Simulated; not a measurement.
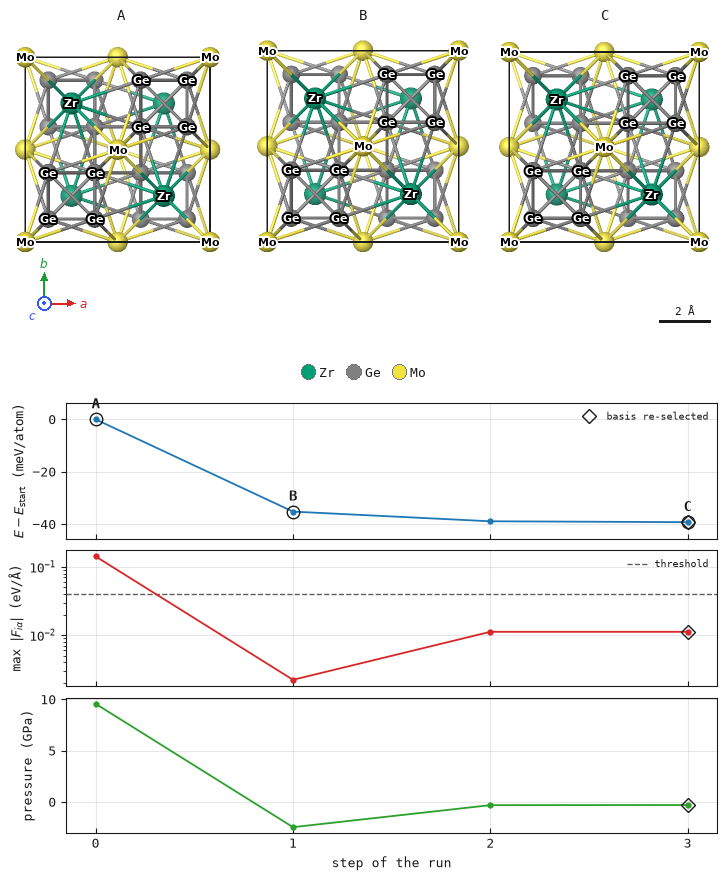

Frames of a relaxation of solid ZrGe₄Mo (a generated structure, set up in F-43m) (coarse preliminary run), marked on the history of the run. The picture is a ball-and-stick view of the conventional cell (4 times the calculation's cell), seen along the c axis. Lengths and directions refer to the drawn axes.

All numbers below come from DFT PBE, scalar-relativistic, plane waves, PAW. Set-up: plane-wave cutoff 420 eV; k-point mesh 4 × 4 × 4; occupations gaussian; smearing width 0.1 eV; no spin polarisation; cell and atoms relaxed; force threshold 0.04 eV/Å; at most 70 steps.

### What happens along the run?

The energy falls by 39.2 meV per atom in 2 accepted moves (3 points after the start). Largest force component: 0.14 eV/Å at the start, 0.011 eV/Å at the end. Pressure: 9.58 GPa at the start and −0.30 GPa at the end. The SCF was repeated once at an unchanged geometry on a basis and grid sized afresh for the cell, which shifted the energy by 0.3 meV per atom at most. The largest moves relative to the cell, 0.006 Å, are those of Ge atoms. Mo and Zr stay in place. Cell: a = b = c 7.349 → 7.557 Å (+2.8 %). Volume +8.7 %. Among the contacts that change: Mo–Zr 3.182 → 3.272 Å, Ge–Zr 3.045 → 3.133 Å, Ge–Mo 3.048 → 3.133 Å, Ge–Ge 2.588 → 2.671 Å. The space group stays F-43m (No. 216). The run took 34 s on 1 thread of Intel(R) Xeon(R) Processor @ 2.50GHz (Skylake/Cascade Lake), with other jobs on the host, peak memory 0.41 GiB. Energy changes below include the shifts from bases selected anew. From step 0 to 1: volume +11.2 %, energy −35.2 meV per atom. From step 1 to 3: volume −2.2 %, energy −4.0 meV per atom.

```json
{"step": "0", "E − E(0), meV/atom": "0.00", "largest force component, eV/Å": "0.1425", "pressure, GPa": "9.58", "volume, Å³/atom": "16.535", "note": ""}
{"step": "1", "E − E(0), meV/atom": "-35.19", "largest force component, eV/Å": "0.0022", "pressure, GPa": "-2.45", "volume, Å³/atom": "18.390", "note": ""}
{"step": "2", "E − E(0), meV/atom": "-38.87", "largest force component, eV/Å": "0.0112", "pressure, GPa": "-0.31", "volume, Å³/atom": "17.979", "note": ""}
{"step": "3", "E − E(0), meV/atom": "-39.21", "largest force component, eV/Å": "0.0112", "pressure, GPa": "-0.30", "volume, Å³/atom": "17.979", "note": "same geometry, new basis"}
```
